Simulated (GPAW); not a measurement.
# H/Al(100): work function by functional and basis, part 2 of 2

Wanted: work functions and dipole of H/Al(100), with the cost of each level.

GPAW 26.7.0; GPAW, PAW setups; slab in vacuum, relaxation (the session's first sound run).

So far, upper work function (eV): step 2 (relaxation, PBE, GPAW) 4.12; step 3 (plane waves, PBE) 4.12; step 4 (self-consistent run: xc = "RPBE") 4.03; step 5 (OptPBE vdW: xc = "optPBE-vdW", GPAW, PAW setups, GPAW) 4.25.

## 6. Self-consistent run: xc = "revPBE"

The same geometry under revPBE, to see how far the functional moves the levels against the vacuum.

Contents of run.py:

```python
import json
import numpy as np
from ase import Atoms
from gpaw import GPAW, PW

slab = Atoms(
    ['Al', 'Al', 'Al', 'Al', 'H'],
    positions=[
        [1.43189, 1.43189, 7.00000],
        [0.00000, 0.00000, 9.02500],
        [1.43189, 1.43189, 11.04676],
        [-0.00000, 0.00000, 13.05301],
        [1.43189, -0.00000, 14.13996]],
    cell=[[2.86378, 0.0, 0.0], [0.0, 2.86378, 0.0], [0.0, 0.0, 20.58499]],
    pbc=[True, True, False])

slab.calc = GPAW(mode=PW(500), xc='revPBE', kpts={'size': (11, 11, 1), 'gamma': True},
                 occupations={'name': 'fermi-dirac', 'width': 0.1}, nbands='200%',
                 convergence={'density': 1e-05}, maxiter=200,
                 poissonsolver={'dipolelayer': 'xy'},
                 symmetry={'tolerance': 1e-3}, txt='slab.txt')
result = {}
energy = slab.get_potential_energy()
fermi = slab.calc.get_fermi_level()
v = slab.calc.get_electrostatic_potential().mean((0, 1)) - fermi
n = slab.calc.get_pseudo_density().mean((0, 1))
L = slab.cell[2, 2]
z = np.arange(len(v)) * L / len(v)
low, high = slab.positions[:, 2].min(), slab.positions[:, 2].max()
below, above = np.interp([low - 4.8, high + 4.8], z, v)
slopes = [np.interp(x, z, np.gradient(v, z)) for x in (low - 4.8, high + 4.8)]
eps = np.array([[slab.calc.get_eigenvalues(k, s) for k in range(len(slab.calc.get_ibz_k_points()))]
                for s in range(slab.calc.get_number_of_spins())]) - fermi
top, bottom = eps[eps < 0].max(), eps[eps > 0].min()
dipole = slab.get_dipole_moment()[2]
print(f'energy {energy:.4f} eV, Fermi level {fermi:.4f} eV, dipole {dipole:.5f} e A')
print(f'potential 4.8 A off the faces, from the Fermi level: lower {below:.4f} eV, upper {above:.4f} eV')
print(f'slope of the potential there: lower {slopes[0]:.5f}, upper {slopes[1]:.5f} eV/A')
print(f'nearest levels on the mesh: {top:.4f} and {bottom:.4f} eV')
print('magnetic moment', round(slab.get_magnetic_moment(), 3))
result.update(energy=energy, fermi=fermi, dipole=dipole, below=below, above=above, slopes=slopes, edges=[top, bottom],
              z=z.tolist(), v=v.tolist(), n=n.tolist(), positions=slab.positions.tolist(),
              forces=slab.get_forces(apply_constraint=False).tolist(), moments=slab.get_magnetic_moments().tolist())
json.dump(result, open('result.json', 'w'))
```

Started as:

```bash
$ OMP_NUM_THREADS=1 OPENBLAS_NUM_THREADS=1 python run.py
```

The program printed:

```text
energy -16.3989 eV, Fermi level 0.5290 eV, dipole 0.00487 e A
potential 4.8 A off the faces, from the Fermi level: lower 4.1400 eV, upper 4.0293 eV
slope of the potential there: lower -0.00065, upper 0.00002 eV/A
nearest levels on the mesh: -0.0091 and 0.0040 eV
magnetic moment 0.0
```

The job ended after 36 s (1 thread of Arm Neoverse V2, shared host; peak memory 0.22 GiB).

Numbers from this step:

```yaml
dipole_along_the_normal: 0.004870 e·Å
levels_nearest_the_fermi_level_on_the_mesh: -0.009083, 0.004045 eV from the Fermi level
upper_work_function: 4.029 eV
lower_work_function: 4.140 eV
```

The electrostatic potential energy of an electron (without an applied field's), less the Fermi level, planar mean oscillates, so the rows of the table below give means over windows of 2 Å about each position, cut where the curve ends. Its maxima inside the range that stand out by 2 % of the span (Å: eV): 8.0: -2.08, 10.0: -2.13, 12.0: -2.24. Its minima: 7.0: -13.3, 9.1: -13.6, 11.1: -13.7, 13.1: -13.8.

Table of electrostatic potential energy of an electron (without an applied field's), less the Fermi level, planar mean by z; means over each step:

```tsv
z (Å)	electrostatic potential energy of an electron (without an applied field's), less the Fermi level, planar mean (eV)
0	4.13
2	4.14
4	4.08
6	-1.85
8	-7.09
10	-7.18
12	-7.34
14	-3.44
16	3.94
18	4.03
20	4.03
```

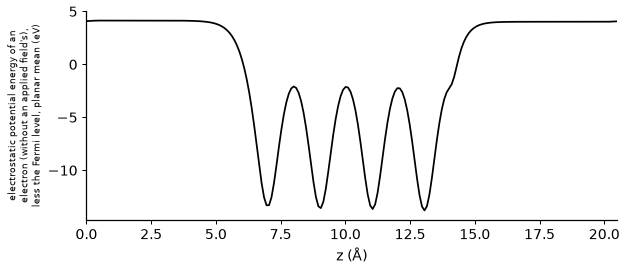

Electrostatic potential energy of an electron (without an applied field's), less the Fermi level, planar mean, plotted against z.

The upper face's work function is 4.029 eV, against 4.120 eV in the first plane-wave PBE run at this geometry.

## 7. Self-consistent run: xc = "LDA"

The same geometry under LDA, to see how far the functional moves the levels against the vacuum.

run.py, as its differences from that of step 6:

```diff
@@ -16,3 +16,3 @@
 
-slab.calc = GPAW(mode=PW(500), xc='revPBE', kpts={'size': (11, 11, 1), 'gamma': True},
+slab.calc = GPAW(mode=PW(500), xc='LDA', kpts={'size': (11, 11, 1), 'gamma': True},
                  occupations={'name': 'fermi-dirac', 'width': 0.1}, nbands='200%',
```

The program printed:

```text
energy -19.0535 eV, Fermi level 0.2721 eV, dipole 0.00187 e A
potential 4.8 A off the faces, from the Fermi level: lower 4.3571 eV, upper 4.3126 eV
slope of the potential there: lower -0.00059, upper 0.00002 eV/A
nearest levels on the mesh: -0.0002 and 0.0188 eV
magnetic moment 0.0
```

Run time: 34 s. Hardware: 1 thread; peak memory 0.22 GiB.

This step gave:

```yaml
dipole_along_the_normal: 0.001869 e·Å
levels_nearest_the_fermi_level_on_the_mesh: -2.12e-4, 0.01875 eV from the Fermi level
upper_work_function: 4.313 eV
lower_work_function: 4.357 eV
```

The upper face's work function is 4.313 eV, against 4.120 eV in the first plane-wave PBE run at this geometry.

## 8. Self-consistent run: xc = "vdW-DF2"

The same geometry under vdW-DF2, to see how far the functional moves the levels against the vacuum (the van der Waals functionals take revPBE setups).

run.py, as its differences from that of step 7:

```diff
@@ -16,3 +16,3 @@
 
-slab.calc = GPAW(mode=PW(500), xc='LDA', kpts={'size': (11, 11, 1), 'gamma': True},
+slab.calc = GPAW(mode=PW(500), xc='vdW-DF2', kpts={'size': (11, 11, 1), 'gamma': True},
                  occupations={'name': 'fermi-dirac', 'width': 0.1}, nbands='200%',
```

The program printed:

```text
energy -103.7220 eV, Fermi level 0.3520 eV, dipole -0.00197 e A
potential 4.8 A off the faces, from the Fermi level: lower 4.3302 eV, upper 4.3705 eV
slope of the potential there: lower -0.00098, upper 0.00006 eV/A
nearest levels on the mesh: -0.0020 and 0.0223 eV
magnetic moment 0.0
```

The job ended after 67 s (1 thread; peak memory 0.35 GiB).

Numbers from this step:

```
dipole along the normal                    : -0.001969 e·Å
levels nearest the Fermi level on the mesh : -0.001951, 0.02233 eV from the Fermi level
upper work function                        : 4.370 eV
lower work function                        : 4.330 eV
```

The upper face's work function is 4.370 eV, against 4.120 eV in the first plane-wave PBE run at this geometry.

## 9. Real-space grid: mode = "fd"

A real-space grid is a second complete basis, so it checks the plane-wave result.

run.py, as its differences from that of step 8:

```diff
@@ -3,3 +3,3 @@
 from ase import Atoms
-from gpaw import GPAW, PW
+from gpaw import GPAW
 
@@ -16,3 +16,3 @@
 
-slab.calc = GPAW(mode=PW(500), xc='vdW-DF2', kpts={'size': (11, 11, 1), 'gamma': True},
+slab.calc = GPAW(mode='fd', h=0.18, xc='PBE', kpts={'size': (11, 11, 1), 'gamma': True},
                  occupations={'name': 'fermi-dirac', 'width': 0.1}, nbands='200%',
```

The program printed:

```text
energy -17.3132 eV, Fermi level -4.1619 eV, dipole 0.00375 e A
potential 4.8 A off the faces, from the Fermi level: lower 4.2032 eV, upper 4.1205 eV
slope of the potential there: lower -0.00045, upper 0.00001 eV/A
nearest levels on the mesh: -0.0082 and 0.0042 eV
magnetic moment 0.0
```

The job ended after 1.9 min (1 thread; peak memory 0.5 GiB).

This step gave:

- dipole along the normal: 0.003753 e·Å
- levels nearest the Fermi level on the mesh: -0.008212, 0.004165 eV from the Fermi level
- upper work function: 4.120 eV
- lower work function: 4.203 eV

The upper face's work function is 4.120 eV, against 4.120 eV in the first plane-wave PBE run at this geometry.

## 10. Atomic orbitals: mode = "lcao"

Atom-centred orbitals end a few angstrom from the surface, which tests how much the density's tail matters.

run.py, as its differences from that of step 9:

```diff
@@ -16,4 +16,4 @@
 
-slab.calc = GPAW(mode='fd', h=0.18, xc='PBE', kpts={'size': (11, 11, 1), 'gamma': True},
-                 occupations={'name': 'fermi-dirac', 'width': 0.1}, nbands='200%',
+slab.calc = GPAW(mode='lcao', basis='dzp', h=0.18, xc='PBE', kpts={'size': (11, 11, 1), 'gamma': True},
+                 occupations={'name': 'fermi-dirac', 'width': 0.1}, nbands='120%',
                  convergence={'density': 1e-05}, maxiter=200,
```

The program printed:

```text
energy -16.9367 eV, Fermi level -4.1388 eV, dipole 0.00451 e A
potential 4.8 A off the faces, from the Fermi level: lower 4.1885 eV, upper 4.0890 eV
slope of the potential there: lower -0.00000, upper -0.00000 eV/A
nearest levels on the mesh: -0.0165 and 0.0066 eV
magnetic moment 0.0
```

It took 9.4 min on 1 thread; peak memory 0.29 GiB.

This step gave:

* dipole along the normal: 0.004507 e·Å
* levels nearest the Fermi level on the mesh: -0.01653, 0.006597 eV from the Fermi level
* upper work function: 4.089 eV
* lower work function: 4.189 eV

The upper face's work function is 4.089 eV, against 4.120 eV in the first plane-wave PBE run at this geometry.

## 11. The ladder

Times are for 1 thread of Arm Neoverse V2, shared host. The series side by side:

```tsv
no.	run	upper work function (eV)	lower work function (eV)	time	memory (GiB)
1	pw	4.120	4.204	35 s	0.22
2	RPBE	4.029	4.138	36 s	0.22
3	optPBE vdW	4.249	4.314	48 s	0.35
4	revPBE	4.029	4.140	36 s	0.22
5	LDA	4.313	4.357	34 s	0.22
6	vdW DF2	4.370	4.330	67 s	0.35
7	fd	4.120	4.203	1.9 min	0.5
8	lcao	4.089	4.189	9.4 min	0.29
```

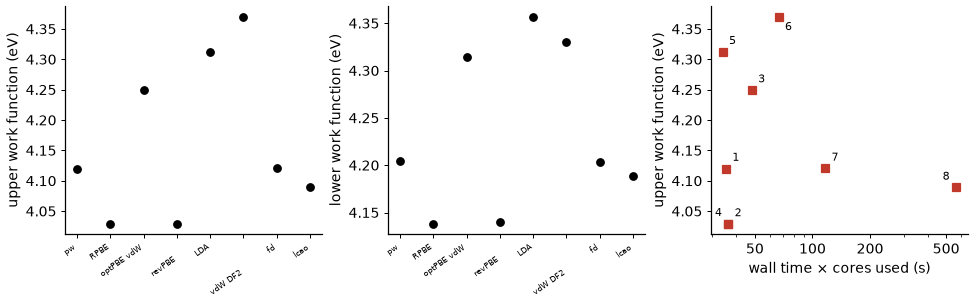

The series as plots; the last panel sets the first result against cost, with the runs numbered as in the table.

## 12. Side by side

Results and costs are gathered.

This step: comparison of work functions, dipole and cost (GPAW 26.7.0).

Ladder, by row:

```tsv
step	code	work function, upper (eV)	work function, lower (eV)	dipole (e Å)	wall time (s)	peak memory (GiB)	threads
pw	GPAW	4.12	4.204	0.003647	35.37	0.22	1
RPBE	GPAW	4.029	4.138	0.004791	36.35	0.22	1
optPBE-vdW	GPAW	4.249	4.314	0.002788	48.22	0.35	1
revPBE	GPAW	4.029	4.14	0.00487	36.27	0.22	1
LDA	GPAW	4.313	4.357	0.001869	33.99	0.22	1
vdW-DF2	GPAW	4.37	4.33	-0.001969	66.62	0.35	1
fd	GPAW	4.12	4.203	0.003753	116.7	0.5	1
lcao	GPAW	4.089	4.189	0.004507	562.3	0.29	1
```

## 13. Summary of results

```
work function, upper and lower face : 4.120 and 4.204 eV
dipole along the normal             : 0.00365 e Å
```

What this shows: With plane waves and PBE the work function is 4.12 eV on the upper face and 4.20 eV on the lower. The two faces differ by 0.084 eV, the step that the slab's dipole makes (e p/(ε0 A) gives 0.080 eV), so the dipole layer is needed. Over the sound runs of the table the upper face's work function spans 4.029 (RPBE) to 4.370 eV (vdW-DF2). The cell of 8.20 Å² holds one H, started on one chosen site; other sites and coverages weren't tried. The in-plane lattice was kept as typed, which isn't the functional's own and leaves some strain; spin-orbit coupling and temperature are left out.

[Logs are printed without paths, hosts, clocks, repeated set-up lines and the standing remarks that a program may print on its own settings, such as how far it seeks lower states.]

[Hosts, paths, dates, database ids (printed as entryN), source tags and the programs' standing remarks are cut or masked in the printed files.]
